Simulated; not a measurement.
**Molecular dynamics, with input and output: CH3AlN (charge −1) (part 1 of 3)**

System: CH3AlN, charge −1.
Method: RKS PBE0-D4/def2-SVP.

It belongs to a series of runs on one base structure; here: dynamics from the last frame of an earlier run. Figures and captions count atoms from 1; the log counts them from 0 in places.

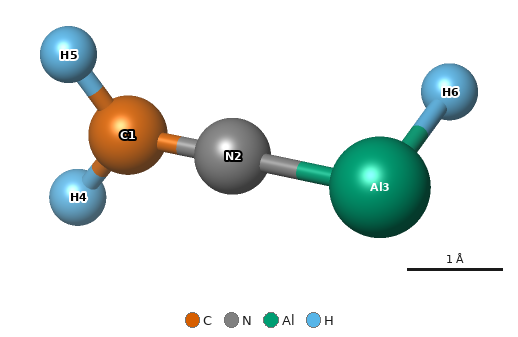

Fig. 1: The starting structure (ball-and-stick view, seen at a tilt; atoms are numbered from 1 in the order of the input). Sticks mark near contacts.

The input:
```yaml
crystal:
  periodic: [false, false, false]
  atoms:
    - { symbol: C, position_ang: [-0.064767, -0.612218, -1.007831] }
    - { symbol: "N", position_ang: [0.266619, 0.148293, -0.060303] }
    - { symbol: Al, position_ang: [0.790704, 1.24328, 1.276476] }
    - { symbol: H, position_ang: [-0.773264, -0.380361, -1.871382] }
    - { symbol: H, position_ang: [0.392145, -1.592323, -1.143411] }
    - { symbol: H, position_ang: [-0.475629, 0.466412, 2.212167] }
total_charge: -1
basis:
  gaussian: { orbitals: def2-SVP }
hamiltonian:
  xc: pbe0
  dispersion: d4
md:
  timestep: 1.0
  n_steps: 150
  ensemble: nvt_langevin
  temperature: 50.0
  initial_velocities: maxwell_boltzmann
  seed: 657715
  friction: 0.05
scf:
  lower_state_search: "off"
```

Run on 1 thread of Arm Neoverse V1, 24 GiB of memory available, shared host.

Run as:
```bash
dft run input.yaml --threads 1 --pin off --max-ram 2048MiB --backend cpu --events-out ev --progress --plain --runs-dir out
```

What the program printed:
```
Engine: dft, aarch64-unknown-linux-gnu
Functional definition: PBE0
  parameter a = 0.25
  parameter kappa = 0.804
  parameter beta = 0.06672455060314922
  exchange = (1 - a)*pbe_x(kappa = kappa, mu = beta*pi^2/3) + a*exact_x
  correlation = pbe_c(beta = beta)
these checks for a lower state are left out or cut short: stability, starts, cluster_reference, orbital_swaps, neighbouring_geometries, increment
661 factors; integrals over basis functions are off by at most 3.5e-4 eV
mean field evaluation 1: about -9161.0303 eV, gradient 1.2e1 eV
mean field evaluation 2: about -9161.0501 eV, gradient 1.5e1 eV
mean field evaluation 4: about -9161.7671 eV, gradient 1.5e0 eV
mean field evaluation 8: about -9161.7734 eV, gradient 1.9e-2 eV
mean field -9161.77344336 eV, -336.6889639704 hartree, gradient 6.3e-6 eV, S^2 0.000000; 0 other end points of the search recorded, 0 dependent functions left out
the calculation of the forces begins
reference -9161.77346709 eV, -336.6889648425 hartree; 15, 15 occupied and 46, 46 virtual orbitals, 661 factors
md step     0: t =     0.00 fs  T =    41.7 K  F+E_penalty+E_count = -9161.87898220 eV  E_kin = 0.032315 eV  (13 SCF iters)
these checks for a lower state are left out or cut short: stability, starts, cluster_reference, orbital_swaps, neighbouring_geometries, increment
661 factors; integrals over basis functions are off by at most 3.6e-4 eV
mean field evaluation 16: about -9161.7804 eV, gradient 4.2e-1 eV
mean field -9161.78113657 eV, -336.6892466906 hartree, gradient 1.6e-6 eV, S^2 0.000000; 0 other end points of the search recorded, 0 dependent functions left out
the calculation of the forces begins
reference -9161.78116027 eV, -336.6892475615 hartree; 15, 15 occupied and 46, 46 virtual orbitals, 661 factors
md step     1: t =     1.00 fs  T =    47.9 K  F+E_penalty+E_count = -9161.88672937 eV  E_kin = 0.037180 eV  (19 SCF iters, 3 dispersion substeps)
[... from here on the SCF iterations and repeated set-up lines of each step are left out, up to the last step ...]
md step     2: t =     2.00 fs  T =    50.1 K  F+E_penalty+E_count = -9161.90272119 eV  E_kin = 0.038848 eV  (19 SCF iters, 3 dispersion substeps)
md step     3: t =     3.00 fs  T =    49.5 K  F+E_penalty+E_count = -9161.91360088 eV  E_kin = 0.038356 eV  (19 SCF iters, 3 dispersion substeps)
md step     4: t =     4.00 fs  T =    53.9 K  F+E_penalty+E_count = -9161.91809852 eV  E_kin = 0.041835 eV  (19 SCF iters, 3 dispersion substeps)
md step     5: t =     5.00 fs  T =    59.5 K  F+E_penalty+E_count = -9161.92243748 eV  E_kin = 0.046136 eV  (18 SCF iters, 3 dispersion substeps)
md step     6: t =     6.00 fs  T =    61.5 K  F+E_penalty+E_count = -9161.92819262 eV  E_kin = 0.047704 eV  (19 SCF iters, 3 dispersion substeps)
md step     7: t =     7.00 fs  T =    75.4 K  F+E_penalty+E_count = -9161.93338100 eV  E_kin = 0.058438 eV  (19 SCF iters, 3 dispersion substeps)
md step     8: t =     8.00 fs  T =    70.5 K  F+E_penalty+E_count = -9161.93524414 eV  E_kin = 0.054660 eV  (19 SCF iters, 3 dispersion substeps)
md step     9: t =     9.00 fs  T =    79.5 K  F+E_penalty+E_count = -9161.93194622 eV  E_kin = 0.061640 eV  (19 SCF iters, 3 dispersion substeps)
md step    10: t =    10.00 fs  T =    76.4 K  F+E_penalty+E_count = -9161.92304217 eV  E_kin = 0.059245 eV  (19 SCF iters, 3 dispersion substeps)
md step    11: t =    11.00 fs  T =    60.7 K  F+E_penalty+E_count = -9161.91723505 eV  E_kin = 0.047060 eV  (19 SCF iters, 3 dispersion substeps)
md step    12: t =    12.00 fs  T =    65.8 K  F+E_penalty+E_count = -9161.91799124 eV  E_kin = 0.051059 eV  (19 SCF iters, 3 dispersion substeps)
md step    13: t =    13.00 fs  T =    60.3 K  F+E_penalty+E_count = -9161.91975167 eV  E_kin = 0.046790 eV  (19 SCF iters, 3 dispersion substeps)
md step    14: t =    14.00 fs  T =    67.7 K  F+E_penalty+E_count = -9161.92299171 eV  E_kin = 0.052526 eV  (19 SCF iters, 3 dispersion substeps)
md step    15: t =    15.00 fs  T =    78.8 K  F+E_penalty+E_count = -9161.92852187 eV  E_kin = 0.061088 eV  (19 SCF iters, 3 dispersion substeps)
md step    16: t =    16.00 fs  T =    98.1 K  F+E_penalty+E_count = -9161.93454345 eV  E_kin = 0.076068 eV  (19 SCF iters, 3 dispersion substeps)
md step    17: t =    17.00 fs  T =   104.5 K  F+E_penalty+E_count = -9161.94120043 eV  E_kin = 0.081022 eV  (19 SCF iters, 3 dispersion substeps)
md step    18: t =    18.00 fs  T =    98.5 K  F+E_penalty+E_count = -9161.94930966 eV  E_kin = 0.076417 eV  (19 SCF iters, 3 dispersion substeps)
md step    19: t =    19.00 fs  T =    95.1 K  F+E_penalty+E_count = -9161.95627944 eV  E_kin = 0.073745 eV  (19 SCF iters, 3 dispersion substeps)
md step    20: t =    20.00 fs  T =    75.4 K  F+E_penalty+E_count = -9161.95901403 eV  E_kin = 0.058468 eV  (19 SCF iters, 3 dispersion substeps)
md step    21: t =    21.00 fs  T =    65.6 K  F+E_penalty+E_count = -9161.95566045 eV  E_kin = 0.050883 eV  (19 SCF iters, 3 dispersion substeps)
md step    22: t =    22.00 fs  T =    48.1 K  F+E_penalty+E_count = -9161.95037359 eV  E_kin = 0.037271 eV  (19 SCF iters, 3 dispersion substeps)
md step    23: t =    23.00 fs  T =    56.5 K  F+E_penalty+E_count = -9161.94944663 eV  E_kin = 0.043838 eV  (19 SCF iters, 3 dispersion substeps)
md step    24: t =    24.00 fs  T =    63.6 K  F+E_penalty+E_count = -9161.95036669 eV  E_kin = 0.049336 eV  (19 SCF iters, 3 dispersion substeps)
md step    25: t =    25.00 fs  T =    60.3 K  F+E_penalty+E_count = -9161.95028483 eV  E_kin = 0.046765 eV  (19 SCF iters, 3 dispersion substeps)
md step    26: t =    26.00 fs  T =    49.6 K  F+E_penalty+E_count = -9161.94826851 eV  E_kin = 0.038460 eV  (19 SCF iters, 3 dispersion substeps)
md step    27: t =    27.00 fs  T =    35.9 K  F+E_penalty+E_count = -9161.94710267 eV  E_kin = 0.027832 eV  (19 SCF iters, 3 dispersion substeps)
md step    28: t =    28.00 fs  T =    51.8 K  F+E_penalty+E_count = -9161.95086471 eV  E_kin = 0.040147 eV  (19 SCF iters, 3 dispersion substeps)
md step    29: t =    29.00 fs  T =    61.9 K  F+E_penalty+E_count = -9161.95692806 eV  E_kin = 0.048037 eV  (18 SCF iters, 3 dispersion substeps)
md step    30: t =    30.00 fs  T =    52.5 K  F+E_penalty+E_count = -9161.95991333 eV  E_kin = 0.040705 eV  (18 SCF iters, 3 dispersion substeps)
md step    31: t =    31.00 fs  T =    46.8 K  F+E_penalty+E_count = -9161.96061250 eV  E_kin = 0.036325 eV  (18 SCF iters, 3 dispersion substeps)
md step    32: t =    32.00 fs  T =    54.4 K  F+E_penalty+E_count = -9161.96284839 eV  E_kin = 0.042207 eV  (18 SCF iters, 3 dispersion substeps)
md step    33: t =    33.00 fs  T =    60.1 K  F+E_penalty+E_count = -9161.96319702 eV  E_kin = 0.046617 eV  (18 SCF iters, 3 dispersion substeps)
md step    34: t =    34.00 fs  T =    51.6 K  F+E_penalty+E_count = -9161.95780760 eV  E_kin = 0.040050 eV  (18 SCF iters, 3 dispersion substeps)
md step    35: t =    35.00 fs  T =    46.0 K  F+E_penalty+E_count = -9161.94913649 eV  E_kin = 0.035665 eV  (18 SCF iters, 3 dispersion substeps)
md step    36: t =    36.00 fs  T =    33.6 K  F+E_penalty+E_count = -9161.94207515 eV  E_kin = 0.026067 eV  (19 SCF iters, 3 dispersion substeps)
md step    37: t =    37.00 fs  T =    31.5 K  F+E_penalty+E_count = -9161.94062236 eV  E_kin = 0.024461 eV  (19 SCF iters, 3 dispersion substeps)
md step    38: t =    38.00 fs  T =    31.2 K  F+E_penalty+E_count = -9161.94617259 eV  E_kin = 0.024187 eV  (19 SCF iters, 3 dispersion substeps)
md step    39: t =    39.00 fs  T =    47.0 K  F+E_penalty+E_count = -9161.95634197 eV  E_kin = 0.036437 eV  (19 SCF iters, 3 dispersion substeps)
md step    40: t =    40.00 fs  T =    45.2 K  F+E_penalty+E_count = -9161.96267459 eV  E_kin = 0.035049 eV  (19 SCF iters, 3 dispersion substeps)
md step    41: t =    41.00 fs  T =    54.1 K  F+E_penalty+E_count = -9161.96657280 eV  E_kin = 0.041923 eV  (19 SCF iters, 3 dispersion substeps)
md step    42: t =    42.00 fs  T =    46.1 K  F+E_penalty+E_count = -9161.96844782 eV  E_kin = 0.035764 eV  (18 SCF iters, 3 dispersion substeps)
md step    43: t =    43.00 fs  T =    46.9 K  F+E_penalty+E_count = -9161.96921853 eV  E_kin = 0.036352 eV  (18 SCF iters, 3 dispersion substeps)
md step    44: t =    44.00 fs  T =    38.6 K  F+E_penalty+E_count = -9161.96808405 eV  E_kin = 0.029911 eV  (18 SCF iters, 3 dispersion substeps)
md step    45: t =    45.00 fs  T =    31.3 K  F+E_penalty+E_count = -9161.96585594 eV  E_kin = 0.024304 eV  (18 SCF iters, 3 dispersion substeps)
md step    46: t =    46.00 fs  T =    26.8 K  F+E_penalty+E_count = -9161.96478588 eV  E_kin = 0.020796 eV  (18 SCF iters, 3 dispersion substeps)
md step    47: t =    47.00 fs  T =    27.9 K  F+E_penalty+E_count = -9161.96668302 eV  E_kin = 0.021670 eV  (18 SCF iters, 3 dispersion substeps)
md step    48: t =    48.00 fs  T =    38.3 K  F+E_penalty+E_count = -9161.97113541 eV  E_kin = 0.029700 eV  (18 SCF iters, 3 dispersion substeps)
md step    49: t =    49.00 fs  T =    54.6 K  F+E_penalty+E_count = -9161.97589057 eV  E_kin = 0.042314 eV  (18 SCF iters, 3 dispersion substeps)
md step    50: t =    50.00 fs  T =    43.9 K  F+E_penalty+E_count = -9161.97864914 eV  E_kin = 0.034039 eV  (18 SCF iters, 3 dispersion substeps)
md step    51: t =    51.00 fs  T =    45.8 K  F+E_penalty+E_count = -9161.97847398 eV  E_kin = 0.035523 eV  (18 SCF iters, 3 dispersion substeps)
md step    52: t =    52.00 fs  T =    46.1 K  F+E_penalty+E_count = -9161.97730359 eV  E_kin = 0.035739 eV  (18 SCF iters, 3 dispersion substeps)
md step    53: t =    53.00 fs  T =    49.3 K  F+E_penalty+E_count = -9161.97415993 eV  E_kin = 0.038233 eV  (18 SCF iters, 3 dispersion substeps)
md step    54: t =    54.00 fs  T =    37.9 K  F+E_penalty+E_count = -9161.96846362 eV  E_kin = 0.029407 eV  (18 SCF iters, 3 dispersion substeps)
md step    55: t =    55.00 fs  T =    39.1 K  F+E_penalty+E_count = -9161.96388354 eV  E_kin = 0.030355 eV  (18 SCF iters, 3 dispersion substeps)
md step    56: t =    56.00 fs  T =    25.7 K  F+E_penalty+E_count = -9161.96122662 eV  E_kin = 0.019952 eV  (18 SCF iters, 3 dispersion substeps)
md step    57: t =    57.00 fs  T =    34.2 K  F+E_penalty+E_count = -9161.96182095 eV  E_kin = 0.026523 eV  (19 SCF iters, 3 dispersion substeps)
md step    58: t =    58.00 fs  T =    36.0 K  F+E_penalty+E_count = -9161.96496184 eV  E_kin = 0.027892 eV  (18 SCF iters, 3 dispersion substeps)
md step    59: t =    59.00 fs  T =    40.7 K  F+E_penalty+E_count = -9161.96780788 eV  E_kin = 0.031566 eV  (18 SCF iters, 3 dispersion substeps)
md step    60: t =    60.00 fs  T =    37.0 K  F+E_penalty+E_count = -9161.96860728 eV  E_kin = 0.028672 eV  (18 SCF iters, 3 dispersion substeps)
md step    61: t =    61.00 fs  T =    39.1 K  F+E_penalty+E_count = -9161.96813285 eV  E_kin = 0.030295 eV  (18 SCF iters, 3 dispersion substeps)
md step    62: t =    62.00 fs  T =    33.9 K  F+E_penalty+E_count = -9161.96620967 eV  E_kin = 0.026318 eV  (18 SCF iters, 3 dispersion substeps)
md step    63: t =    63.00 fs  T =    38.4 K  F+E_penalty+E_count = -9161.96439311 eV  E_kin = 0.029750 eV  (19 SCF iters, 3 dispersion substeps)
md step    64: t =    64.00 fs  T =    29.8 K  F+E_penalty+E_count = -9161.96358654 eV  E_kin = 0.023124 eV  (19 SCF iters, 3 dispersion substeps)
md step    65: t =    65.00 fs  T =    28.2 K  F+E_penalty+E_count = -9161.96201879 eV  E_kin = 0.021893 eV  (18 SCF iters, 3 dispersion substeps)
md step    66: t =    66.00 fs  T =    30.2 K  F+E_penalty+E_count = -9161.95938714 eV  E_kin = 0.023396 eV  (18 SCF iters, 3 dispersion substeps)
md step    67: t =    67.00 fs  T =    25.3 K  F+E_penalty+E_count = -9161.95616621 eV  E_kin = 0.019600 eV  (18 SCF iters, 3 dispersion substeps)
md step    68: t =    68.00 fs  T =    30.1 K  F+E_penalty+E_count = -9161.95276967 eV  E_kin = 0.023344 eV  (14 SCF iters, 3 dispersion substeps)
md step    69: t =    69.00 fs  T =    19.1 K  F+E_penalty+E_count = -9161.95201155 eV  E_kin = 0.014841 eV  (15 SCF iters, 3 dispersion substeps)
md step    70: t =    70.00 fs  T =    24.4 K  F+E_penalty+E_count = -9161.95403534 eV  E_kin = 0.018957 eV  (19 SCF iters, 3 dispersion substeps)
md step    71: t =    71.00 fs  T =    33.5 K  F+E_penalty+E_count = -9161.95613470 eV  E_kin = 0.026004 eV  (19 SCF iters, 3 dispersion substeps)
md step    72: t =    72.00 fs  T =    26.7 K  F+E_penalty+E_count = -9161.95676671 eV  E_kin = 0.020676 eV  (19 SCF iters, 3 dispersion substeps)
md step    73: t =    73.00 fs  T =    26.2 K  F+E_penalty+E_count = -9161.95829296 eV  E_kin = 0.020352 eV  (15 SCF iters, 3 dispersion substeps)
md step    74: t =    74.00 fs  T =    35.4 K  F+E_penalty+E_count = -9161.96222758 eV  E_kin = 0.027435 eV  (16 SCF iters, 3 dispersion substeps)
md step    75: t =    75.00 fs  T =    49.4 K  F+E_penalty+E_count = -9161.96714525 eV  E_kin = 0.038279 eV  (19 SCF iters, 3 dispersion substeps)
md step    76: t =    76.00 fs  T =    55.6 K  F+E_penalty+E_count = -9161.97087642 eV  E_kin = 0.043142 eV  (18 SCF iters, 3 dispersion substeps)
md step    77: t =    77.00 fs  T =    49.2 K  F+E_penalty+E_count = -9161.97335782 eV  E_kin = 0.038154 eV  (18 SCF iters, 3 dispersion substeps)
md step    78: t =    78.00 fs  T =    56.6 K  F+E_penalty+E_count = -9161.97508119 eV  E_kin = 0.043901 eV  (18 SCF iters, 3 dispersion substeps)
md step    79: t =    79.00 fs  T =    65.4 K  F+E_penalty+E_count = -9161.97544986 eV  E_kin = 0.050716 eV  (18 SCF iters, 3 dispersion substeps)
md step    80: t =    80.00 fs  T =    44.3 K  F+E_penalty+E_count = -9161.97475003 eV  E_kin = 0.034378 eV  (18 SCF iters, 3 dispersion substeps)
md step    81: t =    81.00 fs  T =    41.9 K  F+E_penalty+E_count = -9161.97504961 eV  E_kin = 0.032522 eV  (18 SCF iters, 3 dispersion substeps)
md step    82: t =    82.00 fs  T =    45.0 K  F+E_penalty+E_count = -9161.97632670 eV  E_kin = 0.034898 eV  (19 SCF iters, 3 dispersion substeps)
md step    83: t =    83.00 fs  T =    40.7 K  F+E_penalty+E_count = -9161.97644474 eV  E_kin = 0.031542 eV  (18 SCF iters, 3 dispersion substeps)
md step    84: t =    84.00 fs  T =    41.0 K  F+E_penalty+E_count = -9161.97420509 eV  E_kin = 0.031797 eV  (18 SCF iters, 3 dispersion substeps)
md step    85: t =    85.00 fs  T =    34.9 K  F+E_penalty+E_count = -9161.97043089 eV  E_kin = 0.027096 eV  (19 SCF iters, 3 dispersion substeps)
md step    86: t =    86.00 fs  T =    32.0 K  F+E_penalty+E_count = -9161.96832125 eV  E_kin = 0.024791 eV  (19 SCF iters, 3 dispersion substeps)
md step    87: t =    87.00 fs  T =    28.9 K  F+E_penalty+E_count = -9161.96748071 eV  E_kin = 0.022441 eV  (18 SCF iters, 3 dispersion substeps)
md step    88: t =    88.00 fs  T =    25.1 K  F+E_penalty+E_count = -9161.96634198 eV  E_kin = 0.019498 eV  (18 SCF iters, 3 dispersion substeps)
md step    89: t =    89.00 fs  T =    31.5 K  F+E_penalty+E_count = -9161.96480597 eV  E_kin = 0.024424 eV  (14 SCF iters, 3 dispersion substeps)
md step    90: t =    90.00 fs  T =    30.0 K  F+E_penalty+E_count = -9161.96365386 eV  E_kin = 0.023269 eV  (15 SCF iters, 3 dispersion substeps)
md step    91: t =    91.00 fs  T =    30.1 K  F+E_penalty+E_count = -9161.96298261 eV  E_kin = 0.023306 eV  (15 SCF iters, 3 dispersion substeps)
md step    92: t =    92.00 fs  T =    31.4 K  F+E_penalty+E_count = -9161.96266154 eV  E_kin = 0.024332 eV  (15 SCF iters, 3 dispersion substeps)
md step    93: t =    93.00 fs  T =    26.2 K  F+E_penalty+E_count = -9161.96288733 eV  E_kin = 0.020352 eV  (19 SCF iters, 3 dispersion substeps)
md step    94: t =    94.00 fs  T =    34.1 K  F+E_penalty+E_count = -9161.96176219 eV  E_kin = 0.026424 eV  (19 SCF iters, 3 dispersion substeps)
md step    95: t =    95.00 fs  T =    29.6 K  F+E_penalty+E_count = -9161.95841740 eV  E_kin = 0.022926 eV  (19 SCF iters, 3 dispersion substeps)
md step    96: t =    96.00 fs  T =    34.0 K  F+E_penalty+E_count = -9161.95525293 eV  E_kin = 0.026405 eV  (18 SCF iters, 3 dispersion substeps)
md step    97: t =    97.00 fs  T =    32.4 K  F+E_penalty+E_count = -9161.95372564 eV  E_kin = 0.025138 eV  (18 SCF iters, 3 dispersion substeps)
md step    98: t =    98.00 fs  T =    47.3 K  F+E_penalty+E_count = -9161.95597989 eV  E_kin = 0.036650 eV  (18 SCF iters, 3 dispersion substeps)
md step    99: t =    99.00 fs  T =    47.0 K  F+E_penalty+E_count = -9161.95996212 eV  E_kin = 0.036447 eV  (18 SCF iters, 3 dispersion substeps)
md step   100: t =   100.00 fs  T =    56.0 K  F+E_penalty+E_count = -9161.96170893 eV  E_kin = 0.043398 eV  (18 SCF iters, 3 dispersion substeps)
md step   101: t =   101.00 fs  T =    53.4 K  F+E_penalty+E_count = -9161.95959568 eV  E_kin = 0.041427 eV  (18 SCF iters, 3 dispersion substeps)
md step   102: t =   102.00 fs  T =    54.9 K  F+E_penalty+E_count = -9161.95777574 eV  E_kin = 0.042551 eV  (18 SCF iters, 3 dispersion substeps)
md step   103: t =   103.00 fs  T =    45.1 K  F+E_penalty+E_count = -9161.95950961 eV  E_kin = 0.035001 eV  (19 SCF iters, 3 dispersion substeps)
md step   104: t =   104.00 fs  T =    39.3 K  F+E_penalty+E_count = -9161.96320898 eV  E_kin = 0.030444 eV  (18 SCF iters, 3 dispersion substeps)
md step   105: t =   105.00 fs  T =    37.9 K  F+E_penalty+E_count = -9161.96569463 eV  E_kin = 0.029396 eV  (18 SCF iters, 3 dispersion substeps)
md step   106: t =   106.00 fs  T =    42.8 K  F+E_penalty+E_count = -9161.96666467 eV  E_kin = 0.033188 eV  (18 SCF iters, 3 dispersion substeps)
md step   107: t =   107.00 fs  T =    46.0 K  F+E_penalty+E_count = -9161.96704111 eV  E_kin = 0.035714 eV  (18 SCF iters, 3 dispersion substeps)
md step   108: t =   108.00 fs  T =    42.5 K  F+E_penalty+E_count = -9161.96631088 eV  E_kin = 0.032988 eV  (18 SCF iters, 3 dispersion substeps)
md step   109: t =   109.00 fs  T =    59.9 K  F+E_penalty+E_count = -9161.96608212 eV  E_kin = 0.046445 eV  (18 SCF iters, 3 dispersion substeps)
md step   110: t =   110.00 fs  T =    55.7 K  F+E_penalty+E_count = -9161.96605688 eV  E_kin = 0.043222 eV  (18 SCF iters, 3 dispersion substeps)
md step   111: t =   111.00 fs  T =    49.7 K  F+E_penalty+E_count = -9161.96454688 eV  E_kin = 0.038529 eV  (18 SCF iters, 3 dispersion substeps)
md step   112: t =   112.00 fs  T =    49.4 K  F+E_penalty+E_count = -9161.96132575 eV  E_kin = 0.038297 eV  (18 SCF iters, 3 dispersion substeps)
md step   113: t =   113.00 fs  T =    42.3 K  F+E_penalty+E_count = -9161.95757569 eV  E_kin = 0.032780 eV  (18 SCF iters, 3 dispersion substeps)
md step   114: t =   114.00 fs  T =    46.4 K  F+E_penalty+E_count = -9161.95560326 eV  E_kin = 0.035960 eV  (18 SCF iters, 3 dispersion substeps)
md step   115: t =   115.00 fs  T =    49.6 K  F+E_penalty+E_count = -9161.95771068 eV  E_kin = 0.038449 eV  (18 SCF iters, 3 dispersion substeps)
md step   116: t =   116.00 fs  T =    46.4 K  F+E_penalty+E_count = -9161.96285757 eV  E_kin = 0.036013 eV  (18 SCF iters, 3 dispersion substeps)
md step   117: t =   117.00 fs  T =    49.0 K  F+E_penalty+E_count = -9161.96785494 eV  E_kin = 0.038005 eV  (18 SCF iters, 3 dispersion substeps)
md step   118: t =   118.00 fs  T =    35.4 K  F+E_penalty+E_count = -9161.96973939 eV  E_kin = 0.027441 eV  (18 SCF iters, 3 dispersion substeps)
md step   119: t =   119.00 fs  T =    40.9 K  F+E_penalty+E_count = -9161.96992590 eV  E_kin = 0.031708 eV  (18 SCF iters, 3 dispersion substeps)
md step   120: t =   120.00 fs  T =    46.6 K  F+E_penalty+E_count = -9161.96859635 eV  E_kin = 0.036139 eV  (18 SCF iters, 3 dispersion substeps)
md step   121: t =   121.00 fs  T =    37.3 K  F+E_penalty+E_count = -9161.96587421 eV  E_kin = 0.028928 eV  (18 SCF iters, 3 dispersion substeps)
md step   122: t =   122.00 fs  T =    30.4 K  F+E_penalty+E_count = -9161.96215794 eV  E_kin = 0.023605 eV  (18 SCF iters, 3 dispersion substeps)
md step   123: t =   123.00 fs  T =    29.7 K  F+E_penalty+E_count = -9161.95714050 eV  E_kin = 0.023006 eV  (18 SCF iters, 3 dispersion substeps)
md step   124: t =   124.00 fs  T =    20.4 K  F+E_penalty+E_count = -9161.95290278 eV  E_kin = 0.015829 eV  (18 SCF iters, 3 dispersion substeps)
md step   125: t =   125.00 fs  T =    17.7 K  F+E_penalty+E_count = -9161.95247705 eV  E_kin = 0.013736 eV  (15 SCF iters, 3 dispersion substeps)
md step   126: t =   126.00 fs  T =    19.3 K  F+E_penalty+E_count = -9161.95509179 eV  E_kin = 0.014946 eV  (18 SCF iters, 3 dispersion substeps)
md step   127: t =   127.00 fs  T =    34.5 K  F+E_penalty+E_count = -9161.95867315 eV  E_kin = 0.026768 eV  (18 SCF iters, 3 dispersion substeps)
```

Timing: the PBE0-D4/def2-SVP dynamics run behind this (6 atoms in its input) took 2.6 min of wall time on one thread of Arm Neoverse V1. The machine was shared, and the program was a development build.
